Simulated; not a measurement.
# PtSe2/PtSe2 (1T bilayer): the gap up the ladder of methods

What gap does each level of theory give for PtSe2/PtSe2 (1T bilayer), and in what time?

Program: an electronic-structure code. Level of theory: density functionals, hybrids and G0W0, plane waves, PAW. Results are calculated unless marked as measured.

**1. Starting point**

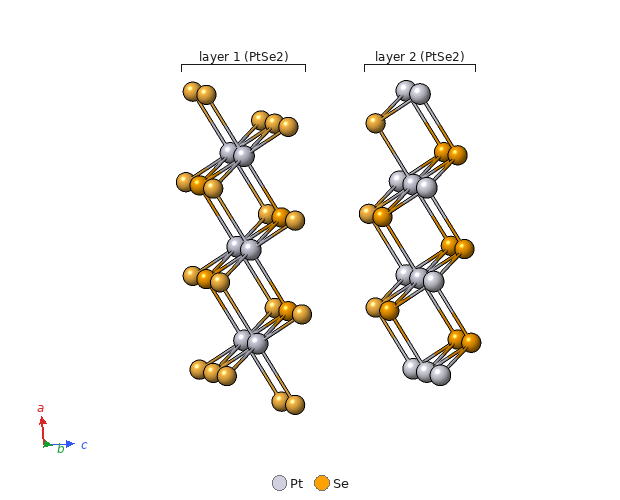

The cell as given, from the side, with the c axis across the page (platinum light grey, selenium orange). 2×1×1 cells are drawn. Some periodic images of atoms are drawn too.

The cell holds 6 atoms: 2 Pt and 4 Se. Its edges and angles: a = 3.710 Å, b = 3.710 Å, c = 40.900 Å, α = 90.0°, β = 90.0°, γ = 120.0°. Regions: layer 1 (PtSe2), 3 atoms (1 Pt and 2 Se); layer 2 (PtSe2), 3 atoms (1 Pt and 2 Se). Vacuum lies along c.

The structure was relaxed with PBE-D3(BJ). The runs that relaxed it are not among those shown. Spin-orbit coupling is left out unless a step names it. The default PAW set here is soft_2. Its files were made with PBE. The Coulomb interaction is cut off across the vacuum.

**2. PBE on the 6×6×1 mesh**

Levels along a band path and on the mesh show where this functional puts the band edges.

This step: DFT, PBE, plane waves, PAW.

File input.yaml:

```yaml
crystal:
  lattice:
    - [3.7099653742, 0.0, 0.0]
    - [-1.8549826871, 3.2129242612, 0.0]
    - [0.0, 0.0, 40.9]
  atoms:
    - { symbol: Pt, position: [0.0, 0.0, 0.4243874778] }
    - { symbol: Se, position: [0.3333333333, 0.6666666667, 0.4566293747] }
    - { symbol: Se, position: [0.6666666667, 0.3333333333, 0.3920469516] }
    - { symbol: Pt, position: [0.6666666667, 0.3333333333, 0.5756125222] }
    - { symbol: Se, position: [0.0, 0.0, 0.6079530484] }
    - { symbol: Se, position: [0.3333333333, 0.6666666667, 0.5433706253] }
  periodic: [true, true, false]
kpoints:
  mp_grid: { grid: [6, 6, 1] }
  band_path:
    path:
      - [0, 0, 0]
      - [0.5, 0, 0]
      - [0.3333333333333, 0.3333333333333, 0]
      - [0, 0, 0]
    npoints: 10
hamiltonian:
  xc: pbe
scf:
  occupations: { method: fermi_dirac, width: 0.02 }
  n_extra_bands: 6
output:
  eigenvalues: true
  write_density: true
  write_potential: true
  elf: true
  volumetric_format: npy
```

Launch:

```bash
dft run input.yaml --threads 8 --pin off --max-ram 17510MiB --backend cpu --events-out ev --progress --plain --runs-dir out
```

Numbers of over 12 decimals in the logs are rounded to 6 here.

The log of the run:

```text
scf.n_extra_bands = 6 over 50 filled bands (N_el = 100.0): the run solves 56 bands
Engine: dft, aarch64-unknown-linux-gnu
Pseudopotentials: kind: paw
Pseudopotential: Pt, paw, valence charge 18, recommended cutoff 420 eV (normal), Pt.paw
Pseudopotential: Se, paw, valence charge 16, recommended cutoff 420 eV (normal), Se.paw
Functional definition: PBE
  parameter kappa = 0.804
  parameter beta = 0.066725
  exchange = pbe_x(kappa = kappa, mu = beta*pi^2/3)
  correlation = pbe_c(beta = beta)
Crystal: 6 atoms, lattice volume = 487.521 Å³
Basis set: ecut = 420 eV, 9557 PW (Γ)
Bands: 56, of which v1, the nominal top of the filled ones, is band 50 counted from 1 (49 counted from 0)
Symmetry: 12 space group operations
Space group: P-3m1 (ITA 164), of the structure as read, at distance tolerance 7.9e-5 Å
k-points: 7 of 36
Non-local potential: Pt, projectors of the file, l = 0: 3, l = 1: 2, l = 2: 2, l = 3: 1
Non-local potential: Se, projectors of the file, l = 0: 2, l = 1: 2, l = 2: 3, l = 3: 1
PAW form: soft (Blöchl's): semilocal exchange-correlation on the pseudo side does not see the compensation charge
PAW one-centre angular grid: Pt, 590 points (default); XC on 64 Gauss nodes
PAW one-centre angular grid: Se, 590 points (default); XC on 64 Gauss nodes
Initial density: superposition of atomic densities (neutral atoms: chi_scale 0, normalization atom), corrected by the library's trained network
Initial wavefunctions: pseudopotential atomic-orbital guess
Functional: x = pbe(κ = 0.804, μ = 0.219515), c = pbe(β = 0.066725)
SCF iter   1: F=—  HF=-46924.672219 eV  |F-HF|=—  |Δ(HF+E_count)|=         —  Δρ=1.59e-3  dr2=4.21e-2  ethr=1.77e-3  ⟨swp⟩=12.3  Hψ=2062  notcnv=0
preconditioner: auto → Resta (q_TF=auto, 2.095 Å⁻¹)  ε∞=3.0  [insulator: Δε(μ)=1.205 eV  Ē_g=7.962 eV  σ=0.020 eV  W_gap=1.00  n_scr=80 (ndim 8)  ℏωp=11.2 eV  f_vac=0.709  D(μ)=0.00/eV (n_scr^D=0)  ε∞_Penn≈3.0  vacuum switching on, ρ_ref=4.6e-3 e/Å³]
SCF iter   2: F=—  HF=-46924.662746 eV  |F-HF|=—  |Δ(HF+E_count)|=   9.47e-3  Δρ=1.48e-3  dr2=7.15e-2  ethr=4.21e-5  ⟨swp⟩=4.0  Hψ=1013  notcnv=0  defer=14
SCF iter   3: F=—  HF=-46924.657463 eV  |F-HF|=—  |Δ(HF+E_count)|=   5.28e-3  Δρ=5.15e-4  dr2=3.87e-3  ethr=4.21e-5  ⟨swp⟩=2.7  Hψ=515  notcnv=0  defer=14
SCF iter   4: F=—  HF=-46924.657775 eV  |F-HF|=—  |Δ(HF+E_count)|=   3.12e-4  Δρ=4.16e-4  dr2=1.32e-3  ethr=3.87e-6  ⟨swp⟩=3.0  Hψ=660  notcnv=0  defer=14
SCF iter   5: F=—  HF=-46924.657654 eV  |F-HF|=—  |Δ(HF+E_count)|=   1.21e-4  Δρ=7.48e-5  dr2=2.77e-5  ethr=1.32e-6  ⟨swp⟩=3.0  Hψ=572  notcnv=0  defer=14
SCF iter   6: F=—  HF=-46924.657926 eV  |F-HF|=—  |Δ(HF+E_count)|=   2.72e-4  Δρ=3.03e-5  dr2=5.34e-6  ethr=2.77e-8  ⟨swp⟩=3.0  Hψ=849  notcnv=0  defer=14
SCF iter   7: F=—  HF=-46924.657934 eV  |F-HF|=—  |Δ(HF+E_count)|=   7.78e-6  Δρ=9.74e-6  dr2=8.39e-7  ethr=5.34e-9  ⟨swp⟩=3.0  Hψ=686  notcnv=0  defer=14
SCF iter   8: F=-46924.657935 eV  HF=-46924.657935 eV  |F-HF|=1.37e-7  |Δ(HF+E_count)|=   1.08e-6  Δρ=3.26e-6  dr2=4.31e-8  ethr=1.00e-10  ⟨swp⟩=12.6  Hψ=1755  notcnv=0
SCF 1 converged in 8 iterations: F = -46924.657935 eV  dr2 = 4.31e-8
[...]
NSCF: frozen V_eff on 31 k-points
WARN: The output density's exchange-correlation potential varies sharply where the density is thin. Do not read a vacuum level from v_tot or v_xc, or from such a field of the output density. On a cell that repeats whose density bears no net charge and no dipole along the vacuum's axis use v_es (v_loc + v_h of the components); under efield.dipole_correction with no amplitude use v_es + v_field, which holds any externa [...]
SCF converged after 8 iterations
Free energy (F): -46924.657935 eV
Harris-Foulkes:  -46924.657935 eV  (|F-HF|=1.37e-7)
Internal energy: -46924.657935 eV  (E = F + TS)
E sigma→0 (E₀):  -46924.657935 eV
Fermi energy:    -4.734807 eV
--- Per-component energies (eV) ---
  E_band       = -3695.743613
  E_kinetic    = 1747.304597
  E_local      = -504120.400277  (includes V_loc(G=0)·N_el)
  E_nonlocal   = -1981.854395
  E_hartree    = 250681.393921
  E_xc         = -939.956895
  E_vxc        = -997.764343  (∫ρ·V_xc dr)
  E_paw        = -26555.343682  (= ΣΔE_a)
  E_vpaw       = 294.175700  (= ΣTr[D̂ρ^β])
  E_aug_tail   = -0.001967  (compensation charges beyond the density's cutoff)
  E_ewald      = 234244.200763
  E_smearing   = -0.000000  (= −TS)
  E_closure    = -0.000000  (closes the sum)
  Σ components = -46924.657935   (vs F -46924.657935, Δ=0.00e0)
--- Band table (eV; the first three rows and the last of 7) ---
  k-point 0: bands = [... 46 lower, -5.7248, -5.7248, -5.6526, -5.6526, -2.7693, -2.7693, -2.6558, -2.6558, ... 2 higher]
  k-point 1: bands = [... 46 lower, -5.8771, -5.7883, -5.7209, -5.3333, -4.1333, -3.9048, -3.0917, -2.9753, ... 2 higher]
  k-point 2: bands = [... 46 lower, -6.5460, -6.4921, -6.4707, -6.0700, -4.0864, -3.5731, -3.1548, -3.0170, ... 2 higher]
  k-point 6: bands = [... 46 lower, -6.8711, -6.6570, -6.6570, -6.4404, -4.0784, -3.9093, -3.9093, -3.6641, ... 2 higher]
```

Run time: 4.1 s. Hardware: 8 threads of Arm Neoverse V2, shared host; peak memory 1.5 GiB.

Reading the cycles: dr2 is the Hartree energy of the density residual (eV), the measure of convergence; HF is the Harris–Foulkes estimate of the energy, which meets the free energy F at convergence.

Numbers from this step:

```
filled bands                    : 50
gap                             : 0.8392 eV
valence top at                  : k = (0.100, 0.100, 0.000)
conduction bottom at            : k = (0.250, 0.000, 0.000)
least direct gap                : 1.024 eV
cell height                     : 40.9 Å
thickness between outer atoms   : 8.831 Å
ionisation potential (top face) : 5.305 eV
electron affinity (top face)    : 4.465 eV
```

Over mesh and path the gap is 0.839 eV, from k = (0.100, 0.100, 0.000) to k = (0.250, 0.000, 0.000). The least direct gap found is 1.024 eV, at k = (0.200, 0.000, 0.000). On the 6×6×1 mesh alone the same run gives 1.200 eV, so that mesh misses an edge of PBE: 1.200 − 0.839 = +0.361 eV. The program's warnings for this run: xc potential rough in thin density.

**3. PBE+SOC on the 6×6×1 mesh**

This run has two-component orbitals with spin-orbit coupling.

This step: DFT, PBE with spin-orbit coupling, plane waves, PAW.

input.yaml, the sections that differ from step 2:

```yaml
kpoints:
  mp_grid: { grid: [6, 6, 1] }
  band_path:
    path:
      - [0.0, 0.0, 0.0]
      - [0.5, 0.0, 0.0]
      - [0.3333333333, 0.3333333333, 0.0]
      - [0.1, 0.1, 0.0]
      - [0.25, 0.0, 0.0]
      - [0.2, 0.0, 0.0]
    npoints: 1
scf:
  occupations: { method: fermi_dirac, width: 0.02 }
  n_extra_bands: 12
magnetization:
  noncollinear: true
  spin_orbit: true
output:
  eigenvalues: true
# crystal, hamiltonian: as in step 2
```

The log of the run:

```text
[...]
non-collinear run that drives no moment, with spin-orbit: no starting moment large enough to seed its density (crystal.atoms[].spin), no starting occupations that ask for one, no magnetisation constraint and no magnetic field, so the semilocal B_xc is pinned to zero
Crystal: 6 atoms, lattice volume = 487.521 Å³
Basis set: ecut = 420 eV, 9557 PW (Γ)
Bands: 112, of which v1, the nominal top of the filled ones, is band 100 counted from 1 (99 counted from 0)
Symmetry: 12 space group operations + 12 with time reversal
[...]
k-points: 7 of 36
Projection manifold: j_resolved (fully-relativistic pseudo-atomic orbitals)
[...]
SCF iter   1: F=—  HF=-46996.175274 eV  |F-HF|=—  |Δ(HF+E_count)|=         —  Δρ=4.22e-2  dr2=9.22e0  dr2_m=0.00e0 (ungated)  ethr=3.10e-3  |M|=0.00e0 ∫|m|=0.00e0 μB  |m|>n=0.0e0 m-floor=0.0e0 τ_xc=0.0e0  β_m=0.30  ⟨swp⟩=15.1  Hψ=2609  notcnv=0
[...]
site 1: m = (+0.0000, +0.0000, +0.0000) μB, |m| = 0.0000 μB  (R = 1.04 Å)
  site 2: m = (+0.0000, +0.0000, +0.0000) μB, |m| = 0.0000 μB  (R = 1.04 Å)
  site 3: m = (+0.0000, +0.0000, +0.0000) μB, |m| = 0.0000 μB  (R = 1.04 Å)
  site 4: m = (+0.0000, +0.0000, +0.0000) μB, |m| = 0.0000 μB  (R = 1.04 Å)
  site 5: m = (+0.0000, +0.0000, +0.0000) μB, |m| = 0.0000 μB  (R = 1.04 Å)
Free energy (F): -46994.535765 eV
[...]
Internal energy: -46994.535765 eV  (E = F + TS)
E sigma→0 (E₀):  -46994.535765 eV
Fermi energy:    -4.701302 eV
[...]
--- Band table (eV; the first three rows and the last of 7) ---
  k-point 0: bands = [... 96 lower, -5.5256, -5.5256, -5.4501, -5.4501, -2.7939, -2.7939, -2.7488, -2.7488, ... 8 higher]
  k-point 1: bands = [... 96 lower, -5.6162, -5.6162, -5.2786, -5.2786, -4.1218, -4.1218, -3.9006, -3.9006, ... 8 higher]
  k-point 2: bands = [... 96 lower, -6.2530, -6.2530, -5.9729, -5.9729, -4.0627, -4.0627, -3.5619, -3.5619, ... 8 higher]
  k-point 6: bands = [... 96 lower, -6.5404, -6.5404, -6.3993, -6.3993, -4.0595, -4.0595, -3.9035, -3.9035, ... 8 higher]
[key lines of the parts left out:]
SCF converged after 10 iterations
Magnetization: |M| = 0.0000 μB,  M = (+0.0000, +0.0000, +0.0000) μB
```

The job ended after 26 s (8 threads; peak memory 4.1 GiB; 3.3 min of CPU time).

Numbers from this step:

- gap: 0.8219 eV
- valence top at: k = (0.100, 0.100, 0.000)
- conduction bottom at: k = (0.250, 0.000, 0.000)
- least direct gap: 0.9833 eV
- cell height: 40.9 Å
- thickness between outer atoms: 8.831 Å
- ionisation potential (top face): 5.261 eV
- electron affinity (top face): 4.439 eV

Over mesh and listed points the gap is 0.822 eV, from k = (0.100, 0.100, 0.000) to k = (0.250, 0.000, 0.000). The least direct gap found is 0.983 eV, at k = (0.200, 0.000, 0.000). On the 6×6×1 mesh alone the same run gives 1.157 eV, so that mesh misses an edge of PBE+SOC: 1.157 − 0.822 = +0.335 eV. PBE+SOC against PBE: 0.822 − 0.839 = −0.017 eV, with the same mesh, set of files (read in its fully relativistic form for the spin-orbit run) and cutoff, and both edges at the same k points. The spin-orbit run sees mesh and listed points alone, so its gap is an upper bound: the coupling can move an edge off these points, and the change over the zone, its sign included where it is small, is not known.

**4. HSE06 on the 6×6×1 mesh**

HSE06 mixes in a quarter of exact exchange at short range.

This step: DFT, HSE06, plane waves, PAW.

Changes to input.yaml since step 3:

```diff
@@ -25,10 +25,11 @@
 hamiltonian:
-  xc: pbe
+  xc: hse06
 scf:
-  occupations: { method: fermi_dirac, width: 0.02 }
-  n_extra_bands: 12
-magnetization:
-  noncollinear: true
-  spin_orbit: true
+  occupations: { method: fixed }
+  n_extra_bands: 6
 output:
   eigenvalues: true
+  write_density: true
+  write_potential: true
+  elf: true
+  volumetric_format: npy
```

The log of the run:

```text
[...]
davidson cushion auto → on  (no smearing: the cushion is to keep the highest requested band from converging to the state above it; pin scf.eigensolver.cushion to override)
Crystal: 6 atoms, lattice volume = 487.521 Å³
Basis set: ecut = 420 eV, 9557 PW (Γ)
Bands: 56, of which v1, the nominal top of the filled ones, is band 50 counted from 1 (49 counted from 0)
Symmetry: 12 space group operations
[...]
k-points: 7 of 36
[...]
k-point 0: bands = [... 46 lower, -6.1854, -6.1854, -6.1077, -6.1077, -2.5829, -2.5829, -2.4588, -2.4588, ... 2 higher]
  k-point 1: bands = [... 46 lower, -6.5307, -6.3462, -6.2724, -5.8084, -4.0495, -3.7924, -2.8989, -2.7710, ... 2 higher]
  k-point 2: bands = [... 46 lower, -7.2587, -7.1970, -7.1409, -6.6922, -3.9639, -3.4300, -2.9507, -2.7976, ... 2 higher]
  k-point 6: bands = [... 46 lower, -7.8744, -7.6088, -7.6088, -7.3245, -3.9170, -3.7455, -3.7455, -3.4859, ... 2 higher]
  the weakly bound empty levels are not read free of the cell's end (exact_exchange)
[key lines of the parts left out:]
Free energy (F): -46935.140898 eV
Fermi energy:    -5.808423 eV
```

It took 2.1 min on 8 threads; peak memory 8.8 GiB.

This step gave:

* gap: 1.406 eV
* valence top at: k = (0.100, 0.100, 0.000)
* conduction bottom at: k = (0.250, 0.000, 0.000)
* least direct gap: 1.582 eV
* ionisation potential (top face): 5.784 eV
* electron affinity (top face): 4.378 eV
* exact-exchange fraction: 0.25

Over mesh and listed points the gap is 1.406 eV, from k = (0.100, 0.100, 0.000) to k = (0.250, 0.000, 0.000). The least direct gap found is 1.582 eV, at k = (0.200, 0.000, 0.000). On the 6×6×1 mesh alone the same run gives 1.759 eV, so that mesh misses an edge of HSE06: 1.759 − 1.406 = +0.353 eV. HSE06 against PBE: 1.406 − 0.839 = +0.567 eV, with the same mesh, files and cutoff, and both edges at the same k points. The program's warnings for this run: xc potential rough in thin density.

**5. G0W0@PBE, 6×6×1 mesh, 719 empty bands, screening to 75 eV**

G0W0 replaces the xc potential by a self-energy built once from the orbitals of the start. Levels are corrected in the window of bands that the input names, at points of the mesh.

This step: G0W0 on PBE, plane waves, PAW.

Changes to input.yaml since step 4:

```diff
@@ -15,21 +15,12 @@
   mp_grid: { grid: [6, 6, 1] }
-  band_path:
-    path:
-      - [0.0, 0.0, 0.0]
-      - [0.5, 0.0, 0.0]
-      - [0.3333333333, 0.3333333333, 0.0]
-      - [0.1, 0.1, 0.0]
-      - [0.25, 0.0, 0.0]
-      - [0.2, 0.0, 0.0]
-    npoints: 1
 hamiltonian:
-  xc: hse06
+  xc: pbe
 scf:
   occupations: { method: fixed }
-  n_extra_bands: 6
-output:
-  eigenvalues: true
-  write_density: true
-  write_potential: true
-  elf: true
-  volumetric_format: npy
+  convergence: { dr2_threshold: 1.0e-10 }
+gw:
+  n_empty_bands: 719
+  ecut_chi: 75.0
+  qp_bands: [v2, c2]
+  qp_kpoints: band_edges
+  screening: { model: contour_deformation }
```

The log of the run:

```text
[...]
Crystal: 6 atoms, lattice volume = 487.521 Å³
Basis set: ecut = 420 eV, 9557 PW (Γ)
Bands: 60, of which v1, the nominal top of the filled ones, is band 50 counted from 1 (49 counted from 0)
Symmetry: 12 space group operations
[...]
k-points: 7 of 36
[...]
2    52     -3.5732   -16.4287    -2.8465   -19.7041  0.7039    -3.1338    -3.1443  root
[...]
6    49     -6.6570   -25.2108     3.4968   -21.4471  0.6866    -6.9277    -6.9240  root
     6    50     -6.4405   -24.9028     3.1973   -21.4733  0.6949    -6.6752    -6.6727  root
     6    51     -4.0785   -16.3355    -2.8852   -19.6678  0.7154    -3.6231    -3.6314  root
     6    52     -3.9094   -15.7806    -2.9758   -19.1830  0.7123    -3.4748    -3.4829  root
[key lines of the parts left out:]
SCF converged after 11 iterations
Free energy (F): -46924.657935 eV
Fermi energy:    -5.333358 eV
```

The job ended after 6.1 min (8 threads; peak memory 11 GiB; 47 min of CPU time).

This step gave:

```yaml
bands_summed: 769
plane_waves_in_the_screening_matrix: 747
g0w0_gap_over_the_corrected_points: 1.833 eV
k_of_the_valence_top: 0, 0.1667, 0
k_of_the_conduction_bottom: 0, 0.1667, 0
starting_gap_on_the_mesh: 1.200 eV
z_at_the_valence_top: 0.7145
z_at_the_conduction_bottom: 0.7242
least_direct_g0w0_gap_over_the_corrected_points: 1.833 eV
```

Over 6 of 7 irreducible mesh points the G0W0 gap is 1.833 eV, direct, at k = (0.000, 0.167, 0.000). The PBE gap of this run on the mesh is 1.200 eV. The two states that bound the G0W0 gap lie that far apart at the start, so the correction of the gap is 1.833 − 1.200 = +0.633 eV. The program's warnings for this run: eigensolver not converged.

**6. The ladder**

Each gap is the least one over the points named; times are wall times on shared hosts, not benchmarks. A G0W0 time includes the run's own self-consistent start. Runs with listed points see these and the mesh alone, so an edge that moves elsewhere is missed. Rows marked * are further runs, not shown as steps, whose inputs differ from the G0W0 step on the same start in the columns given; solver thresholds can differ too.

```csv
level,mesh,"files, cutoff","bands summed, screening",points,gap (eV),valence top,conduction bottom,least direct gap (eV),time
PBE,6×6×1,"soft_2 PAW, 420 eV",-,mesh and path,0.839,"(0.100, 0.100, 0.000)","(0.250, 0.000, 0.000)",1.024,4.1 s
PBE+SOC,6×6×1,"soft_2 PAW, 420 eV",-,mesh and listed points,0.822,"(0.100, 0.100, 0.000)","(0.250, 0.000, 0.000)",0.983,26 s
HSE06,6×6×1,"soft_2 PAW, 420 eV",-,mesh and listed points,1.406,"(0.100, 0.100, 0.000)","(0.250, 0.000, 0.000)",1.582,2.1 min
G0W0@PBE*,6×6×1,"soft_2 PAW, 420 eV","340, 41 eV",6 of 7 irreducible mesh points,1.771,"(0.000, 0.167, 0.000)","(0.000, 0.167, 0.000)",1.771,70 s
G0W0@PBE,6×6×1,"soft_2 PAW, 420 eV","769, 75 eV",6 of 7 irreducible mesh points,1.833,"(0.000, 0.167, 0.000)","(0.000, 0.167, 0.000)",1.833,6.1 min
```

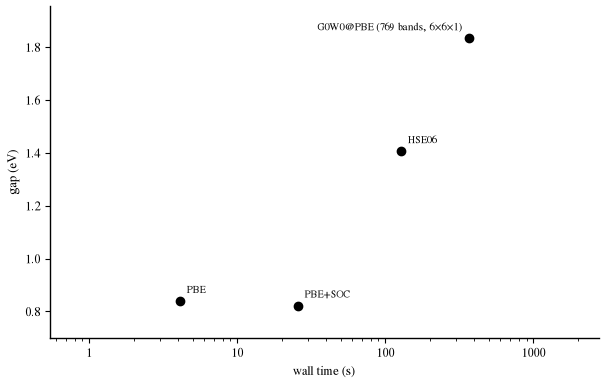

Gap against wall time for the runs shown as steps.

**7. Results**

```json
{
  "PBE, over mesh and path": "0.839 eV",
  "PBE+SOC, over mesh and listed points": "0.822 eV",
  "HSE06, over mesh and listed points": "1.406 eV",
  "G0W0@PBE (769 bands, 6×6×1), over 6 of 7 irreducible mesh points": "1.833 eV",
  "known limits": "finite bands, screening cutoff and k mesh; no spin-orbit coupling in G0W0; no spin polarisation"
}
```

The rows run from 0.822 eV (PBE+SOC) to 1.833 eV (G0W0@PBE (769 bands, 6×6×1)). They differ in bands and screening cutoff of G0W0 and the points over which the gap was sought as well as in level, so only pairs that share these are like for like. PBE+SOC against PBE: 0.822 − 0.839 = −0.017 eV, with the same mesh, set of files (read in its fully relativistic form for the spin-orbit run) and cutoff, and both edges at the same k points. The spin-orbit run sees mesh and listed points alone, so its gap is an upper bound: the coupling can move an edge off these points, and the change over the zone, its sign included where it is small, is not known. HSE06 against PBE: 1.406 − 0.839 = +0.567 eV, with the same mesh, files and cutoff, and both edges at the same k points. G0W0@PBE (769 bands, 6×6×1) moves the gap of its own start on the mesh by 1.833 − 1.200 = +0.633 eV, between the same two levels. Over mesh and path, PBE puts the valence top at k = (0.100, 0.100, 0.000) and conduction bottom at k = (0.250, 0.000, 0.000), where no G0W0 correction was computed. The G0W0 gap over the whole zone is therefore not known from this run; at its settings it can only be equal to or under the 1.833 eV found, and no correction is carried over from another point. For the start itself the gap is 0.839 eV over mesh and path and 1.200 eV on the mesh of the G0W0 run. What spin-orbit coupling does to the G0W0 levels was not computed, so no sum with the G0W0 gap is formed. For G0W0@PBE: from 340 bands and 41 eV to 769 bands and 75 eV the gap moves by 1.833 − 1.771 = +0.062 eV; bands and screening cutoff rise together, so their parts are not told apart. Two runs can't test a law of convergence, so the limit is not known. For G0W0@PBE (769 bands, 6×6×1): the program's warnings for this run: eigensolver not converged. The G0W0 runs are scalar-relativistic. The runs have no spin polarisation, and the cell holds Pt; whether a magnetic state lies lower is not shown here. Where d states form a band edge, one-shot GW is known to depend on its start; the orbital character of the edges was not analysed here. No pair of G0W0 runs that differ in the mesh alone is shown (6×6×1 is a supercell whose nearest images lie 22 Å apart), so the error from the mesh is not known here. G0W0 is shown with one set of atomic data (soft_2 PAW), so the error from the files is not known here.

[Paths, hosts, dates, memory and timing lines, banners, echoed tables and standing remarks are left out of the program output.]

[Logs are printed without paths, hosts, clocks, repeated set-up lines and the standing remarks that a program may print on its own settings, such as how far it seeks lower states.]

[Runs of the session that timed out or met a known fault of the program may be left out.]

[Cells called generated may have been cut or substituted from an entry of the Crystallography Open Database or the Materials Project.]

[Hosts, paths, dates, database ids (printed as entryN), source tags and the programs' standing remarks are cut or masked in the printed files.]
